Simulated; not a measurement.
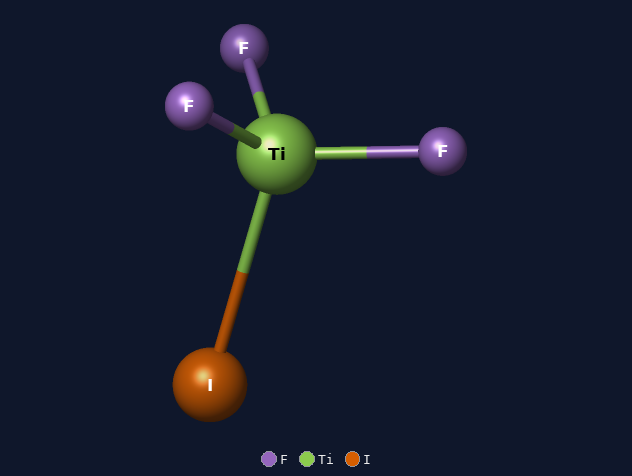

Starting geometry of the run.

The calculation was set up as follows.

```yaml
crystal:
  periodic: [false, false, false]
  atoms:
    - {symbol: F, position_ang: [-0.870876, -0.558400, 1.460533]}
    - {symbol: Ti, position_ang: [0.030105, -0.173026, 0.027636]}
    - {symbol: F, position_ang: [1.714739, -0.493592, 0.297288]}
    - {symbol: F, position_ang: [-0.540675, -1.141475, -1.295159]}
    - {symbol: I, position_ang: [-0.283393, 2.292893, -0.531699]}
basis:
  gaussian: {orbitals: def2-SVP}
hamiltonian: {xc: {name: PBE}}
correlation: {method: rpa}
md: {timestep: 0.5 fs, n_steps: 50, ensemble: nvt_nose_hoover, temperature: 700, initial_velocities: maxwell_boltzmann, seed: 721}
```

It was started with:

```sh
dft run in.yaml --threads 4 --pin off --events-out ev --progress --plain --max-ram 10444MiB
```

Result:

```
Error: forces are implemented only for Hartree–Fock and Kohn–Sham states of molecules, for MP2, coupled cluster and FCI on these and for active spaces without a correction or with SC-NEVPT2: ask for no forces
```

The input was rejected before any iteration.

Time and hardware: the calculation behind this (5 atoms in its input) lasted 0.05 s of wall time on 4 threads of Arm Neoverse V1. The host was shared with other jobs. The program was a development build.
